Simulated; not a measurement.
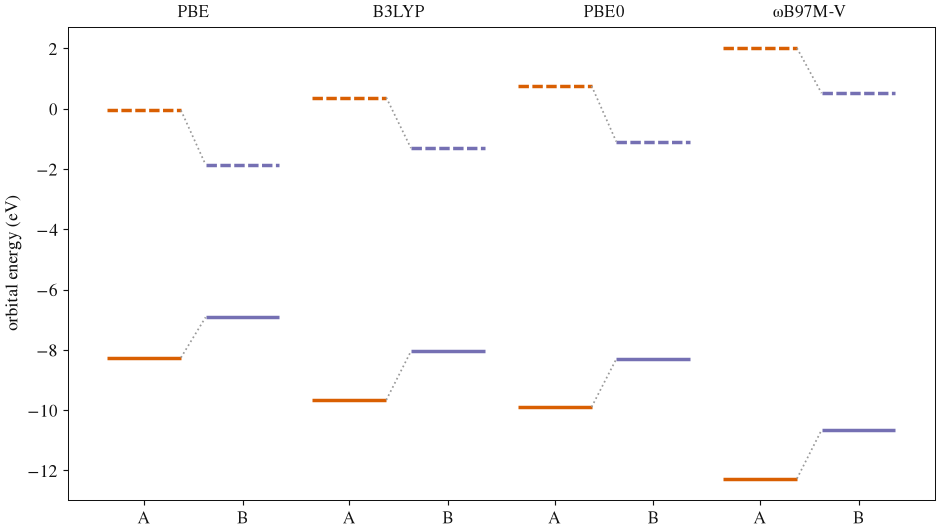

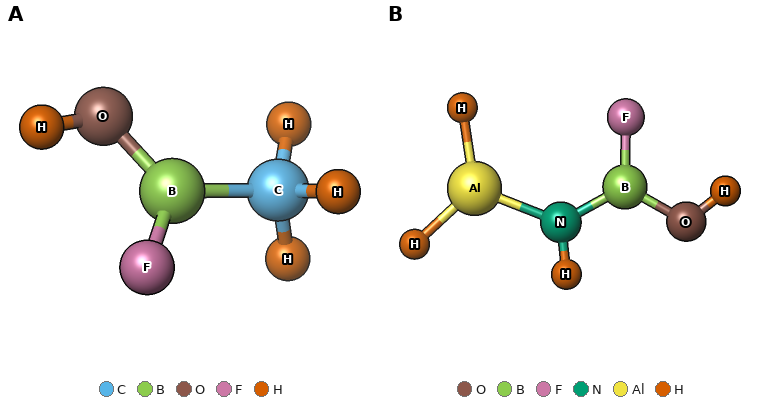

One change: A, CH₄BFO (SMILES CB(O)F), becomes B, AlBNH₄OF (SMILES OB(F)[NH][AlH2]). CH₃ on B is replaced by AlNH₃ (bound through N). HOMO (solid) and LUMO (dashed) computed in def2-TZVPP at PBE0-D4/def2-TZVP geometries, both minima by their frequencies, gas phase. Empty levels above zero depend strongly on the basis.

### What does the change do to HOMO and LUMO?

PBE: the HOMO rises by 1.34 eV, the LUMO falls by 1.80 eV, and the separation goes from 8.21 to 5.06 eV. B3LYP: the HOMO rises by 1.62 eV, the LUMO falls by 1.68 eV, and the separation goes from 10.04 to 6.74 eV. PBE0: the HOMO rises by 1.59 eV, the LUMO falls by 1.85 eV, and the separation goes from 10.65 to 7.22 eV. ωB97M-V: the HOMO rises by 1.62 eV, the LUMO falls by 1.50 eV, and the separation goes from 14.29 to 11.17 eV.

### Do the functionals agree on the effect?

They agree on the direction for both levels; the HOMO shift lies between 1.34 and 1.62 eV and the LUMO shift between −1.85 and −1.50 eV, while the separations themselves differ by up to 6.1 eV between functionals.

Note: one conformer of each flexible molecule.
